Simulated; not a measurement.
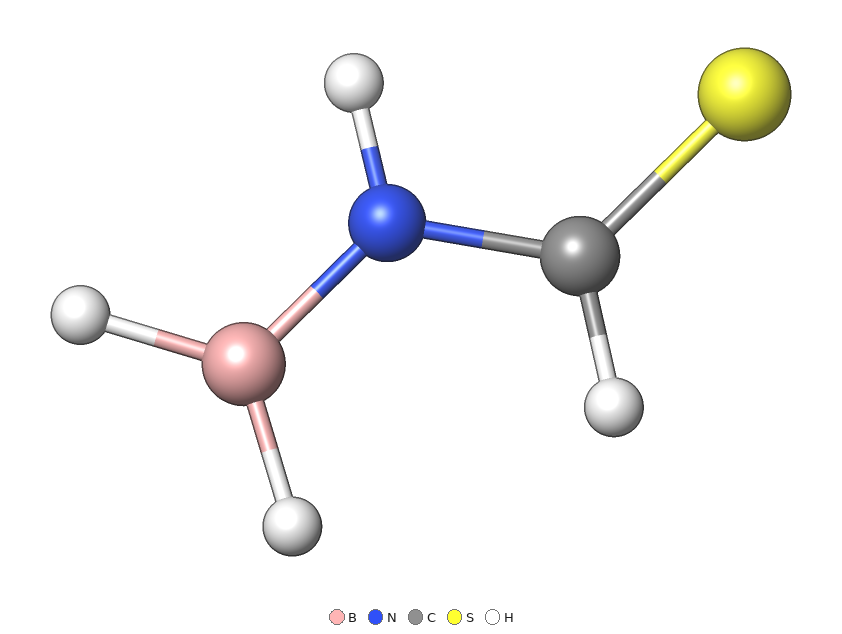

Computed geometry: PBE0-D4/def2-TZVP optimisation. No frequency run is at hand to confirm it as a minimum.

Give the structural formula.

SMILES: BNC=S

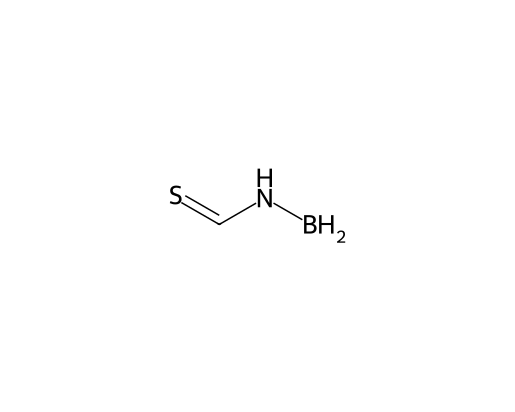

Run time: the PBE0-D4/def2-TZVP relaxation behind this (8 atoms in its input) needed 19 s (wall time) on 2 threads of Arm Neoverse V1. The host was shared, so the time is rough. The program was a development build.
